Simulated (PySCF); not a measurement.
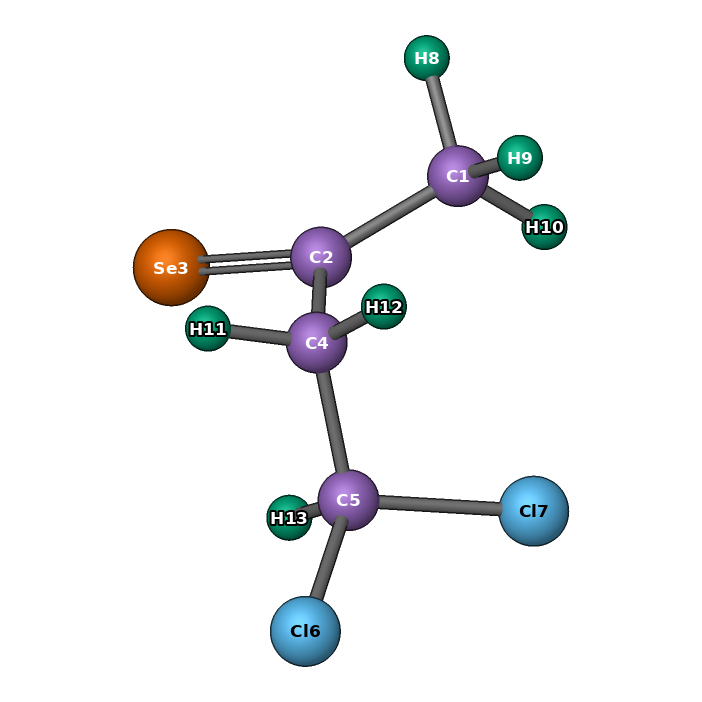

The questions are on isotropic NMR shieldings of the Cl atoms. Geometry: a frame of a GFN2-xTB molecular-dynamics simulation, not a minimum. Method: GIAO PBE0/pcSseg-1 NMR shielding, non-relativistic, gas phase (PySCF 2.14.0).

List the isotropic NMR shieldings of the Cl atoms.

```json
{"atom": "Cl6", "σ (ppm)": "670.7"}
{"atom": "Cl7", "σ (ppm)": "688.2"}
```

Cost: the PBE0/pcSseg-1 NMR shielding run behind this (13 atoms in its input) took 67 s of wall time on one thread (processor not recorded).
